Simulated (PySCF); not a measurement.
# C₁₃H₁₂: vibronic structure

Computed with PySCF 2.14.0 and routines of our own; the level stands in each step. Atoms count from 0.

### 1 The system as given

25 atoms, charge 0, multiplicity 1; geometry from: GFN2-xTB.

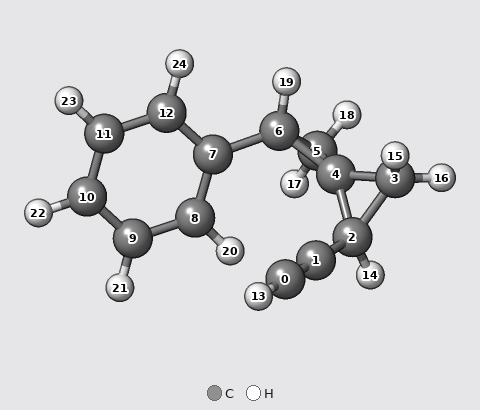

The starting geometry (carbon grey, hydrogen white).

### 2 Vibronic structure: TDDFT PBE/def2-SVP

Job settings and geometry (Å):

```
{"job": {"kind": "vib", "xc": "PBE", "basis": "def2-SVP", "tda": false}, "charge": 0, "multiplicity": 1}
C      1.643384     2.062260     1.555082
C      1.881054     0.919579     1.285755
C      2.169378    -0.439420     0.951584
C      2.971096    -0.735307    -0.310138
C      1.533866    -1.066529    -0.238895
C      0.671013    -2.229531    -0.516223
C      0.329748    -0.856510    -1.085715
C     -0.845382    -0.103551    -0.595170
C     -1.192066    -0.075075     0.751909
C     -2.291255     0.645049     1.180517
C     -3.067085     1.344069     0.271688
C     -2.733995     1.319258    -1.071495
C     -1.632291     0.602132    -1.499792
H      1.432224     3.059309     1.800622
H      2.350377    -1.074382     1.814131
H      3.273293     0.109139    -0.913842
H      3.698331    -1.534662    -0.272405
H      0.041619    -2.612465     0.274583
H      1.021975    -2.989560    -1.200519
H      0.510164    -0.728109    -2.148478
H     -0.596008    -0.609196     1.475619
H     -2.543329     0.662435     2.231103
H     -3.925224     1.906876     0.608440
H     -3.334246     1.860467    -1.788720
H     -1.377576     0.587868    -2.550507
```

Method: TDDFT PBE/def2-SVP vertical-gradient vibronic structure (displaced harmonic oscillators, Condon), gas phase.

Started as:

```sh
$ OMP_NUM_THREADS=1 python excited_run.py task.json out
```

This one command runs all jobs of the session in turn.

**Question.** How long does this first job take on 1 thread of Arm Neoverse V2, shared host, and how much memory does it need?

About 1.7 min, with a peak of 1.3 GiB.
